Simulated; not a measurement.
A periodic structure is given below.

```
Pt
1.0
     2.80729    0.00000    0.00000
     0.00000    3.97011    0.00000
     0.00000    0.00000   24.82553
Pt
8
Direct
  0.50000 0.50000 0.30738
  0.00000 0.00000 0.35524
  0.50000 0.50000 0.41617
  0.00000 0.00000 0.47177
  0.50000 0.50000 0.52823
  0.00000 0.00000 0.58383
  0.50000 0.50000 0.64476
  0.00000 0.00000 0.69262
```

Say what kind of structure these coordinates give.

The element is platinum. The cell holds eight atoms. Within bonding distance, the neighbour counts come to Pt 7 to 12 (mean 10.5). The contacts within bonding distance build Pt layers parallel to (001).

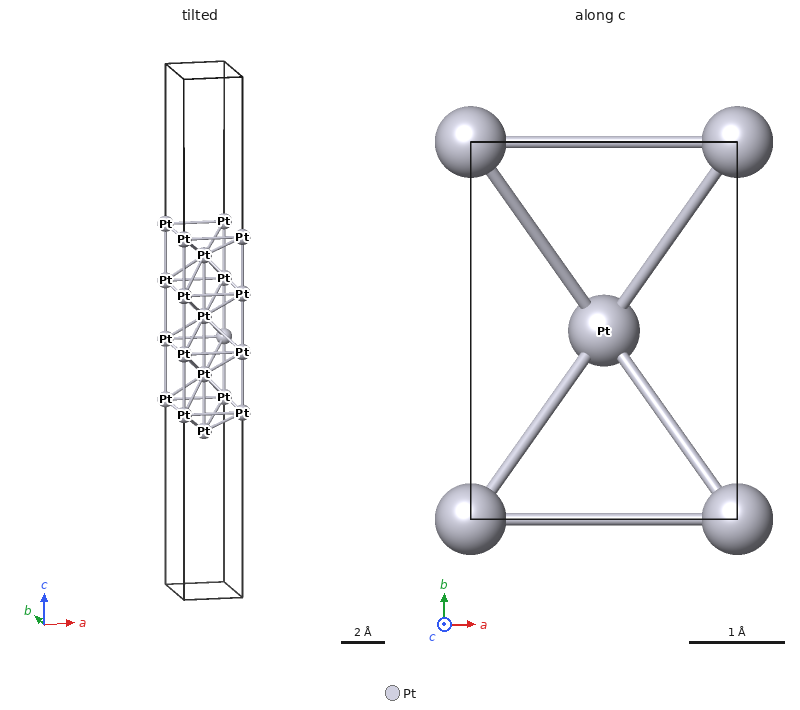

View slightly off an axis and along the c axis, drawn as a ball-and-stick model. One simulation cell is outlined, and atoms on its boundary appear in each equivalent place. Colours: platinum light grey.

The structure was taken from the standard structure of this element; a slab was cut from it. The atoms were relaxed in a fixed cell with the program, DFT PBE, scalar-relativistic, plane waves, PAW.

Timing: the PBE relaxation behind this (8 atoms in its input) took 74 s of wall time on 4 threads of Intel Xeon Platinum 8581C (Emerald Rapids), with a peak memory of 1.2 GiB. The host was shared, so the time is rough. The program was a development build.
